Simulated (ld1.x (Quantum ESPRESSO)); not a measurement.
# Pseudopotential generation for holmium: PAW, PBEsol

Aim: build the potential from the settings below, then test how well it stands in for the atom: other configurations, scattering, ghost states and the plane-wave cutoff that it needs.

The numbers are computed with ld1.x (Quantum ESPRESSO) 7.5 (PBEsol, scalar-relativistic, spin-unpolarised reference atom).

## (1) The atom and the settings

Typed settings, in words:

* element: holmium (Ho, Z = 67)
* type: PAW
* frozen core: [Kr] 4d10
* valence charge: 21
* reference configuration: 4f11 5s2 5p6 5d1 6s1 6p0
* partial waves: 5s (bound): rcut 1.95, rcutus 2.25 bohr; 6s (bound): rcut 1.95, rcutus 2.25 bohr; 5p (bound): rcut 2.05, rcutus 2.70 bohr; 6p (bound, empty): rcut 2.05, rcutus 2.70 bohr; 5d (bound): rcut 2.65, rcutus 3.10 bohr; 5d channel at 0.5 Ry: rcut 2.65, rcutus 3.10 bohr; 4f (bound): rcut 0.75, rcutus 0.85 bohr; 4f channel at 2.85 Ry: rcut 0.75, rcutus 0.85 bohr
* local potential: all-electron potential smoothed inside 1.35 bohr (lloc = -1)
* core correction: a·sin(br)/r model core, default radius (core density twice the valence density)
* augmentation charge: BESSEL, radius 0.65 bohr

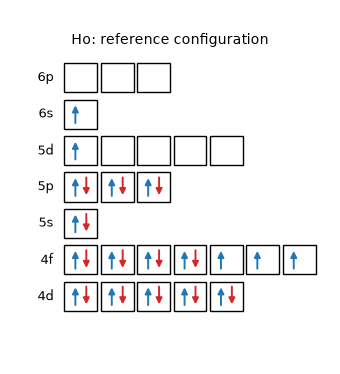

The outer shells as boxes. The arrows follow Hund's rule for the drawing; the calculation itself is spin-unpolarised.

An earlier all-electron run gives the scale for the radii.

All-electron outer shells of the reference configuration (PBEsol, scalar-relativistic, ld1.x):

```tsv
shell	level (eV)	outermost node (bohr)	outermost maximum (bohr)
4p	-302.09	0.27	0.51
4d	-158.44	0.25	0.53
5s	-49.73	0.61	1.13
5p	-25.27	0.66	1.29
6s	-3.66	1.55	3.47
4f	-2.58	–	0.53
6p	-1.15	1.91	4.93
5d	-0.83	0.75	2.19
```

## (2) The generation run

Ho.in reads:

```
 &input
   title='Ho', zed=67., rel=1, dft='PBESOL', iswitch=3,
   config='[Xe] 4f11 5d1 6s1 6p0',
   nld=4, rlderiv=3.35, eminld=-6.0, emaxld=5.0, deld=0.02
 /
 &inputp
   pseudotype=3, lpaw=.true., tm=.true., lloc=-1, rcloc=1.35,
   nlcc=.true.,
   which_augfun='BESSEL', rmatch_augfun=0.65,
   file_pseudopw='Ho.UPF', file_wfcaegen='ae.wfc', file_wfcncgen='nc.wfc', file_beta='beta', file_chi='chi', file_wfcusgen='us.wfc'
 /
8
5S  1  0   2.00   0.00  1.95  2.25  0.0
6S  2  0   1.00   0.00  1.95  2.25  0.0
5P  2  1   6.00   0.00  2.05  2.70  0.0
6P  3  1   0.00   0.00  2.05  2.70  0.0
5D  3  2   1.00   0.00  2.65  3.10  0.0
5D  3  2   0.00   0.50  2.65  3.10  0.0
4F  4  3  11.00   0.00  0.75  0.85  0.0
4F  4  3   0.00   2.85  0.75  0.85  0.0
 &test
   configts(1)='4f11 5s2 5p6 5d1 6s1 6p0'
 /
```

On the command line:

```sh
$ ld1.x < Ho.in > Ho.out
```

What the program wrote to Ho.out (without the banner and most projector matrices):

```text
     Program LD1 v.7.5
     --------------------------- All-electron run ----------------------------

     Ho
     scalar relativistic calculation

     atomic number is 67.00
     dft =PBESOL   lsd =0 sic =0 latt =0  beta=0.20 tr2=1.0E-14
     Exchange-correlation= PBESOL
                           (   1   4  10   8   0   0   0)
     mesh =1265 r(mesh) =  99.01857 a.u. xmin = -7.00 dx = 0.01250
     1 Ry =  13.60569312 eV, c = 137.03599908

     n l     nl                  e(Ry)          e(Ha)          e(eV)
     1 0     1S 1( 2.00)     -4077.5682     -2038.7841    -55478.1414
     2 0     2S 1( 2.00)      -682.0216      -341.0108     -9279.3772
     2 1     2P 1( 6.00)      -604.2445      -302.1223     -8221.1656
     3 0     3S 1( 2.00)      -152.2774       -76.1387     -2071.8395
     3 1     3P 1( 6.00)      -128.5149       -64.2574     -1748.5343
     4 0     4S 1( 2.00)       -30.0237       -15.0118      -408.4931
     4 1     4P 1( 6.00)       -22.2034       -11.1017      -302.0929
     3 2     3D 1(10.00)       -98.3633       -49.1816     -1338.3008
     5 0     5S 1( 2.00)        -3.6550        -1.8275       -49.7291
     5 1     5P 1( 6.00)        -1.8572        -0.9286       -25.2684
     4 2     4D 1(10.00)       -11.6452        -5.8226      -158.4406
     4 3     4F 1(11.00)        -0.1894        -0.0947        -2.5763
     5 2     5D 1( 1.00)        -0.0613        -0.0306        -0.8334
     6 0     6S 1( 1.00)        -0.2690        -0.1345        -3.6596
     6 1     6P 1( 0.00)        -0.0843        -0.0422        -1.1471

     final scf error:  9.1E-15 reached in  32 iterations

     Etot =  -25224.293331 Ry,  -12612.146665 Ha, -343193.994301 eV

     Ekin =   27280.769320 Ry,   13640.384660 Ha,  371173.775531 eV
     Encl =  -61830.993992 Ry,  -30915.496996 Ha, -841253.529748 eV
     Eh   =    9858.257803 Ry,    4929.128901 Ha,  134128.430395 eV
     Exc  =    -532.326462 Ry,    -266.163231 Ha,   -7242.670479 eV

     normalization and overlap integrals

     s(1S/1S) =  1.000000  <r> =   0.0207  <r2> =    0.0006  r(max) =   0.0132
     s(2S/2S) =  1.000000  <r> =   0.0881  <r2> =    0.0092  r(max) =   0.0749
     s(2P/2P) =  1.000000  <r> =   0.0781  <r2> =    0.0074  r(max) =   0.0605
     s(3S/3S) =  1.000000  <r> =   0.2299  <r2> =    0.0604  r(max) =   0.2113
     s(3P/3P) =  1.000000  <r> =   0.2289  <r2> =    0.0607  r(max) =   0.2086
     s(4S/4S) =  1.000000  <r> =   0.5189  <r2> =    0.3040  r(max) =   0.4821
     s(4P/4P) =  1.000000  <r> =   0.5502  <r2> =    0.3445  r(max) =   0.5068
     s(3D/3D) =  1.000000  <r> =   0.2079  <r2> =    0.0507  r(max) =   0.1687
     s(5S/5S) =  1.000000  <r> =   1.2778  <r2> =    1.8414  r(max) =   1.1278
     s(5P/5P) =  1.000000  <r> =   1.5263  <r2> =    2.6623  r(max) =   1.2941
     s(4D/4D) =  1.000000  <r> =   0.5965  <r2> =    0.4132  r(max) =   0.5261
     s(4F/4F) =  1.000001  <r> =   0.8600  <r2> =    1.0503  r(max) =   0.5261
     s(5D/5D) =  1.000000  <r> =   3.9588  <r2> =   21.0274  r(max) =   2.1876
     s(6S/6S) =  1.000000  <r> =   4.1461  <r2> =   19.6747  r(max) =   3.4740
     s(6P/6P) =  1.000000  <r> =   6.1594  <r2> =   44.1985  r(max) =   4.9298

     ------------------------ End of All-electron run ------------------------

     --------------------- Generating PAW atomic setup --------------------

      Generating local potential from pseudized AE potential:
      Matching radius rcloc =   1.3500

      Local pseudo, rcloc= 1.344 Estimated cut-off energy=    13.84 Ry

      Computing core charge for nlcc:

       r > 0.72 : true rho core
       r < 0.72 : rho core = a sin(br)/r    a=  59.82  b=   3.61

      Integrated core pseudo-charge :  16.50
      Wfc-us  5S rcutus= 2.271  Estimated cut-off energy=    10.92 Ry
      Wfc-us  6S rcutus= 2.271  Estimated cut-off energy=    22.23 Ry
      Wfc-us  5P rcutus= 2.706  Estimated cut-off energy=    11.83 Ry
      Wfc-us  6P rcutus= 2.706  Estimated cut-off energy=    22.17 Ry
      Wfc-us  5D rcutus= 3.066  Estimated cut-off energy=    11.97 Ry
      Wfc-us  5D rcutus= 3.066  Estimated cut-off energy=    15.74 Ry
      Wfc-us  4F rcutus= 0.857  Estimated cut-off energy=   212.75 Ry
      Wfc-us  4F rcutus= 0.857  Estimated cut-off energy=   233.36 Ry

     Required augmentation: BESSEL   radius:    0.650000
     Suggested rho cutoff for augmentation: 365.12 Ry

     Estimated PAW energy = -821.208650 Ryd

     The PAW screened D coefficients
     8.68094     6.22632     0.00000     0.00000     0.00000     0.00000
     0.00000     0.00000
     6.22632     3.78573     0.00000     0.00000     0.00000     0.00000
     0.00000     0.00000
     0.00000     0.00000     0.12209     1.16588     0.00000     0.00000
     0.00000     0.00000
     0.00000     0.00000     1.16588     0.84400     0.00000     0.00000
     0.00000     0.00000
     0.00000     0.00000     0.00000     0.00000     0.02149     0.05068
     0.00000     0.00000
     0.00000     0.00000     0.00000     0.00000     0.05068     0.07996
     0.00000     0.00000
     0.00000     0.00000     0.00000     0.00000     0.00000     0.00000
    -9.09255    -5.55171
     0.00000     0.00000     0.00000     0.00000     0.00000     0.00000
    -5.55171    -3.38156

     The PAW descreened D coefficients (US)
    -0.04031    -7.12241     0.00000     0.00000     0.00000     0.00000
     0.00000     0.00000
    -7.12241    -5.26936     0.00000     0.00000     0.00000     0.00000
     0.00000     0.00000
     0.00000     0.00000    16.85920    -5.39429     0.00000     0.00000
     0.00000     0.00000
     0.00000     0.00000    -5.39429    -5.70095     0.00000     0.00000
     0.00000     0.00000
     0.00000     0.00000     0.00000     0.00000     4.14106     4.07260
     0.00000     0.00000
     0.00000     0.00000     0.00000     0.00000     4.07260     4.00244
     0.00000     0.00000
     0.00000     0.00000     0.00000     0.00000     0.00000     0.00000
     0.89896     1.37830
     0.00000     0.00000     0.00000     0.00000     0.00000     0.00000
     1.37830     1.63892

     ------------------- End of pseudopotential generation -------------------

     [... the all-electron block is printed once more ...]


     Computing logarithmic derivative in   3.36718
     Computing logarithmic derivative in   3.36718
     Computing the partial wave expansion
     R is outside the sphere for l=    0 j= 0.00
     R is outside the sphere for l=    0 j= 0.00
     R is outside the sphere for l=    1 j= 0.00
     R is outside the sphere for l=    1 j= 0.00
     R is outside the sphere for l=    2 j= 0.00
     R is outside the sphere for l=    2 j= 0.00
     R is outside the sphere for l=    3 j= 0.00
     R is outside the sphere for l=    3 j= 0.00

     ---------------------- Testing the pseudopotential ----------------------

     Ho
     scalar relativistic calculation

     atomic number is 67.00   valence charge is 21.00
     dft = SLA  PW   PSX  PSC   lsd =0 sic =0 latt =0  beta=0.20 tr2=1.0E-14
     mesh =1265 r(mesh) =  99.01857 xmin = -7.00 dx = 0.01250

     n l     nl             e AE (Ry)        e PS (Ry)    De AE-PS (Ry)
     4 3     4F   1(11.00)       -0.18936       -0.18965        0.00029
     1 0     5S   1( 2.00)       -3.65502       -3.65518        0.00016
     2 1     5P   1( 6.00)       -1.85719       -1.85739        0.00020
     3 2     5D   1( 1.00)       -0.06125       -0.06133        0.00008
     2 0     6S   1( 1.00)       -0.26897       -0.26900        0.00003
     3 1     6P   1( 0.00)       -0.08431       -0.08434        0.00003

     eps = 6.6E-15  iter = 30

     Etot =  -25224.293331 Ry,  -12612.146665 Ha, -343193.994301 eV
     Etotps =  -821.208611 Ry,    -410.604306 Ha,  -11173.112352 eV

     Ekin =     636.522026 Ry,     318.261013 Ha,    8660.323354 eV
     Encl =   -1252.773882 Ry,    -626.386941 Ha,  -17044.856984 eV
     Ehrt =     327.369228 Ry,     163.684614 Ha,    4454.085256 eV
     Ecxc =    -532.325984 Ry,    -266.162992 Ha,   -7242.663979 eV
     (Ecc =     -48.207295 Ry,     -24.103647 Ha,    -655.893655 eV)

     ---------------------- End of pseudopotential test ----------------------
```

Wall time 2.2 s (1 thread, shared host). This counts the later configuration tests of the new file too.

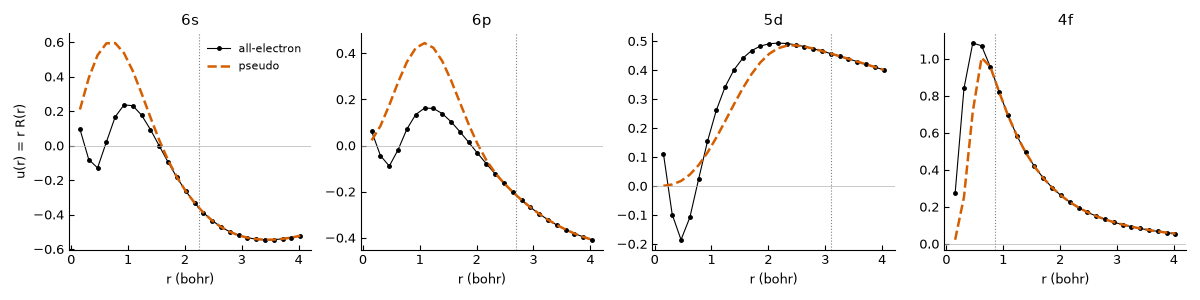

All-electron and pseudo partial waves (6s, 6p, 5d, 4f), with the matching radii dotted. The curves join 26 sampled radii, too few to resolve the innermost nodes.

## (3) Configuration tests

Ho.test.in reads:

```
 &input
   title='Ho', zed=67., rel=1, dft='PBESOL', iswitch=2,
   config='[Xe] 4f11 5d1 6s1 6p0'
 /
 &test
   file_pseudo='Ho.UPF', nconf=8,
   configts(1)='4f11 5s2 5p6 5d1 6s1 6p0',
   configts(2)='4f11 5s2 5p6 5d0 6s2 6p0',
   configts(3)='4f11 5s2 5p6 5d0 6s1 6p0',
   configts(4)='4f11 5s2 5p6 5d0 6s0 6p0',
   configts(5)='4f10 5s2 5p6 5d0 6s2 6p0',
   configts(6)='4f11 5s2 5p6 5d0 6s0 6p1',
   configts(7)='4f11 5s2 5p6 5d0 6s1.5 6p0',
   configts(8)='4f11 5s2 5p5 5d0 6s2 6p0'
 /
```

On the command line:

```sh
$ ld1.x < Ho.test.in > Ho.test.out
```

Ho.test.out, the pseudopotential blocks:

```text
     ---------------------- Testing the pseudopotential ----------------------

     Ho
     scalar relativistic calculation

     atomic number is 67.00   valence charge is 21.00
     dft =SLA  PW   PSX  PSC   lsd =0 sic =0 latt =0  beta=0.20 tr2=1.0E-14
     mesh =1265 r(mesh) =  99.01857 xmin = -7.00 dx = 0.01250

     n l     nl             e AE (Ry)        e PS (Ry)    De AE-PS (Ry)
     4 3     4F   1(11.00)       -0.18936       -0.18965        0.00029
     1 0     5S   1( 2.00)       -3.65502       -3.65518        0.00016
     2 1     5P   1( 6.00)       -1.85719       -1.85739        0.00020
     3 2     5D   1( 1.00)       -0.06125       -0.06133        0.00008
     2 0     6S   1( 1.00)       -0.26897       -0.26900        0.00003
     3 1     6P   1( 0.00)       -0.08431       -0.08434        0.00003

     eps = 2.7E-15  iter = 31

     Etot =  -25224.293331 Ry,  -12612.146665 Ha, -343193.994301 eV
     Etotps =  -821.208614 Ry,    -410.604307 Ha,  -11173.112391 eV

     Ekin =     636.522027 Ry,     318.261013 Ha,    8660.323362 eV
     Encl =   -1252.773887 Ry,    -626.386943 Ha,  -17044.857054 eV
     Ehrt =     327.369230 Ry,     163.684615 Ha,    4454.085280 eV
     Ecxc =    -532.325984 Ry,    -266.162992 Ha,   -7242.663980 eV
     (Ecc =     -48.207295 Ry,     -24.103647 Ha,    -655.893655 eV)

     ---------------------- End of pseudopotential test ----------------------
```

7 tests gave no usable energy difference (4f11 5s2 5p6 5d0 6s2 6p0; 4f11 5s2 5p6 5d0 6s1 6p0; 4f11 5s2 5p6 5d0 6s0 6p0; 4f10 5s2 5p6 5d0 6s2 6p0; others); the test run stopped with "negative rho".

## (4) Scattering by logarithmic derivatives

Taken from the files of the generation run. The phase is arctan(r·u′/u) with u = r·R, unwrapped, with energies in Ry. A pole is an energy at which the radial function vanishes at the test radius. The pseudo phase is shifted by a multiple of π to meet the all-electron one at the reference energy. Levels narrower than the energy grid can be missing from the poles. Where the grid stepped over a known ghost or core level, its pole and its step of π were put in at the level's energy. Left out: s, p, where the overlap operator is not positive , so their phases aren't trusted. The last column is the largest difference on the grid between −1 and +1 Ry.

```tsv
channel	radius (bohr)	reference (Ry)	poles AE	poles PS	window around the reference with phases within 0.05 rad (Ry)	largest difference near zero (rad)
d	3.37	-0.06	0.45, 4.24	-0.12, 0.45, 4.39	above -0.1	3.142
f	3.37	-0.19	-0.17, 2.73	-0.17, 2.73	the whole range	0.000
```

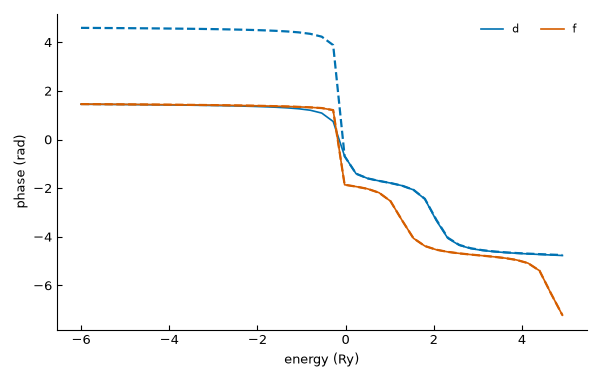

Phases by channel: all-electron solid, pseudo dashed.

## (5) Plane-wave convergence, by spherical Bessel functions

This step uses the generator's waves and projectors in a separate script. Basis: spherical Bessel functions vanishing at 20 bohr, q² up to the cutoff; potential fixed at the reference.

No cutoffs are read. The overlap operator is not positive in s, p (lowest eigenvalue -0.617), so the test is not defined there. Ghost test: ghost state, bound below the all-electron valence or empty levels of the same l: d at -1.64 eV (s, p not tested).

## (6) Outcome

| quantity | value |
| --- | --- |
| cutoffs | not determined |
| bound ghosts | d at -1.64 eV |
| configuration tests | no usable energy difference |
| largest phase difference near zero energy, channels read | 3.142 rad |
| lowest eigenvalue of the overlap (Bessel basis) | -0.617 (p) |

What this shows: A bound ghost (d) makes it unfit for use: electrons can fall into a state that the atom doesn't have. The overlap operator is not positive definite in s, p, so a plane-wave run would break down once the basis is large enough. The test run broke off, so later configurations gave nothing; no test gave an energy difference. No cutoffs are read. Near zero energy the largest phase difference among the channels read is 3.14 rad, in the d channel. A step near π is an extra or missing state, not a misfit of shape. The pseudo curves have a pole with no partner nearby in the atom's: d at -0.12 Ry. These are tests on the free atom; a crystal test is still owed.
